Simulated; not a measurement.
Single-point calculation of Si7H7 (charge −2)

System: Si7H7, charge −2, multiplicity 2.
Method: UKS wB97X-V/def2-mTZVP.

The geometry comes from this level: r2SCAN-D4/def2-SVPD.

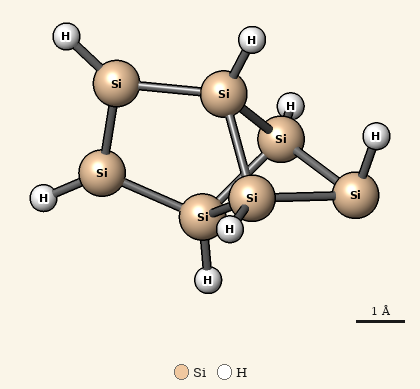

Fig. 1: The structure (ball-and-stick view, seen at a tilt).

**Input**
```yaml
crystal:
  periodic: [false, false, false]
  atoms:
    - {symbol: Si, position_ang: [-1.457734, 1.451595, -2.580901]}
    - {symbol: Si, position_ang: [1.940779, -0.130172, 1.476340]}
    - {symbol: Si, position_ang: [-0.813248, 1.946518, -0.302257]}
    - {symbol: Si, position_ang: [2.873409, 1.765574, 0.971100]}
    - {symbol: Si, position_ang: [0.126109, -0.204020, 0.014868]}
    - {symbol: Si, position_ang: [1.456744, 2.413557, -0.786330]}
    - {symbol: Si, position_ang: [0.751684, 0.588967, -2.127566]}
    - {symbol: H, position_ang: [-0.945379, 2.792707, -3.149938]}
    - {symbol: H, position_ang: [1.807152, 3.717596, -1.448380]}
    - {symbol: H, position_ang: [2.310521, -1.097097, 2.560185]}
    - {symbol: H, position_ang: [-0.757682, -1.414518, 0.155987]}
    - {symbol: H, position_ang: [4.154379, 2.304172, 1.542425]}
    - {symbol: H, position_ang: [1.696405, -0.178811, -3.024498]}
    - {symbol: H, position_ang: [-1.579638, 2.654132, 0.792366]}
basis:
  gaussian: {orbitals: def2-mTZVP}
total_charge: -2
magnetization: {spin_polarized: true, initial_magnetization: 1}
hamiltonian: {xc: {name: wB97X-V}}
outputs: {forces: true}
```

Run on 4 threads of Intel Xeon @ 2.50GHz, 180 GiB of memory available, shared host.

Launch command:
```bash
dft run in.yaml --threads 4 --pin off --events-out ev --progress --plain --max-ram 4787MiB
```

**What the program printed**
```
Error: YAML parse error: error: line 23 column 1: unknown field `outputs`, expected one of crystal, accuracy, basis, kpoints, hamiltonian, magnetization, projection, total_charge, correlation, batch, efield, external_charges, scf, relax, neb, saddle, md, ramp, phonons, dielectric, real_time, elastic, magnetic_configurations, gw, evaluate, workflow, output, checkpoint, execution
  --> <input>:23:1
   |
21 | magnetization: {spin_polarized: true, initial_magnetization: 1}
22 | hamiltonian: {xc: {name: wB97X-V}}
23 | outputs: {forces: true}
   | ^ unknown field `outputs`, expected one of crystal, accuracy, basis, kpoints, hamiltonian, magnetization, projection, total_charge, correlation, batch, efield, external_charges, scf, relax, neb, saddle, md, ramp, phonons, dielectric, real_time, elastic, magnetic_configurations, gw, evaluate, workflow, output, checkpoint, execution
```

**What the run reported**

```json
{"quantity": "outcome", "value": "refused by the program"}
```

**Diagnosis**

A setting was made wrong on purpose: key. The program refused the input: “YAML parse error: error: line 23 column 1: unknown field `outputs`, expected one of crystal, accuracy, basis, kpoints, hamiltonian, magnetization, projection, total_charge, correlation, batch, efield, external_charges, scf, relax, neb, saddle, md, ramp, phonons, dielectric, real_time, elastic, magnetic_configurations, …”

Cost: the run behind this (14 atoms in its input) lasted 0.06 s of wall time on 4 threads of Intel Xeon at 2.5 GHz. The machine was shared with other jobs. The program was a development build.
